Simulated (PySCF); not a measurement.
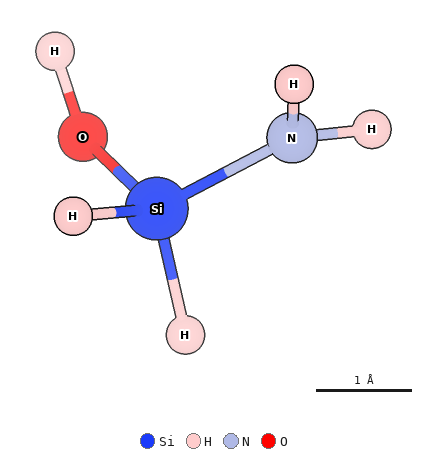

**Figure 1.** The structure (ball-and-stick view, seen at a tilt).

# SiNH5O: frequency calculation

- system: SiNH5O
- method: RKS PBE0-D4/def2-TZVP, density fitting (PySCF 2.14.0)

The geometry comes from this level: PBE0-D4/def2-TZVP.

The input:
```python
import json, numpy as np
from pyscf import gto, scf, dft, mp, cc
EV, BOHR = 27.211386245988, 0.529177210903
mol = gto.M(atom="""
Si -0.833554 0.509387 -0.260813
H -1.525174 -0.596489 -0.958814
H -1.674649 1.730660 -0.146078
N -0.486310 0.074689 1.350911
O 0.466549 0.787686 -1.236764
H -0.538214 0.731939 2.109124
H -0.032858 -0.783288 1.614022
H 1.074627 1.479187 -0.971811
""", basis="def2-tzvp", charge=0, spin=0, max_memory=8670, verbose=0)
def mean_field(mol, dm=None):
    mf = dft.RKS(mol, xc="pbe0").density_fit()
    mf.conv_tol = 1e-9; mf.grids.level = 4
    mf.kernel(dm0=dm)
    if not mf.converged: mf = mf.newton().run(mf.mo_coeff, mf.mo_occ)
    assert mf.converged
    return mf
def d4(mol):
    from pyscf.dispersion.dftd4 import DFTD4Dispersion
    real = gto.M(atom=[(mol.atom_pure_symbol(i), mol.atom_coord(i)) for i in range(8)], unit='B', charge=mol.charge, spin=None, basis='def2-svp', verbose=0)
    r = DFTD4Dispersion(real, xc="pbe0", atm=True).get_dispersion(grad=True); return r["energy"], r["gradient"]
def energy_and_gradient(mol, dm=None):
    mf = mean_field(mol, dm); e, g = d4(mol)
    return mf, (mf.e_tot + e) * EV, (mf.nuc_grad_method().kernel()[:8] + g) * EV / BOHR
out = {}
from pyscf.hessian import thermo
mf = mean_field(mol); n = mol.natm; h = mf.Hessian().kernel(); x0 = mol.atom_coords()
for i in range(n):
    for a in range(3):
        g = []
        for s in (1, -1):
            x = x0.copy(); x[i, a] += s * 0.005; g.append(d4(mol.set_geom_(x, unit='B', inplace=False))[1])
        h[i, :, a, :] += (g[0] - g[1]) / 0.01
for i in range(n): h[i, i] -= h[i].sum(0)  # translational sum rule: the analytic Hessian lacks the grid's response
w = thermo.harmonic_analysis(mol, h, imaginary_freq=False)['freq_wavenumber']; r = w[w > 0] * 1.239842e-4; T = [298.15, 498.15, 698.15, 898.15]
print("Vibrations: " + " ".join(f"{a:.2f}" for a in w) + f" cm⁻¹, zero-point energy {r.sum() / 2:.6f} eV")
A = [r.sum() / 2 + 8.617333e-5 * t * np.log(1 - np.exp(-r / 8.617333e-5 / t)).sum() for t in T]
out.update(energy=(mf.e_tot + d4(mol)[0]) * EV, converged=True, hessian=(h.transpose(0, 2, 1, 3).reshape(3 * n, -1) * EV / BOHR**2).round(5).tolist(), temperatures=T, free_energy=A)
out['s2'] = mf.spin_square()[0]; out['nelec'] = mol.nelec
print(f"Total energy {out['energy']:.6f} eV, <S^2> {out['s2']:.4f}")
json.dump(out, open("out.json", "w"), default=float)
```

Run on 4 threads of Arm Neoverse V2, 23 GiB of memory available, shared host.

Launched with:
```bash
OMP_NUM_THREADS=4 python run.py
```

The program's output:
```
Vibrations: 113.24 263.27 293.75 355.60 553.70 747.19 820.99 870.88 890.92 921.71 946.26 956.82 1580.22 2211.64 2256.08 3627.23 3726.22 3920.25 cm⁻¹, zero-point energy 1.553273 eV
Total energy -11492.789181 eV, <S^2> 0.0000
```

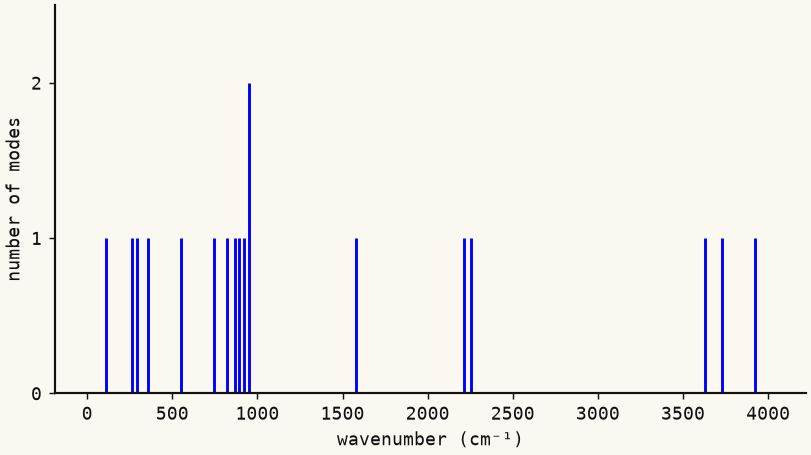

**Figure 2.** Harmonic vibrational wavenumbers from the force constants; neighbouring modes closer than 17 cm⁻¹ are counted in one stick. 18 modes from 113 to 3920 cm⁻¹, none imaginary.

Key numbers:

- outcome: converged
- total energy: −11492.7892 eV
- wall time: 1.8 min (CPU time 6.7 min)
- peak memory: 1.7 GiB
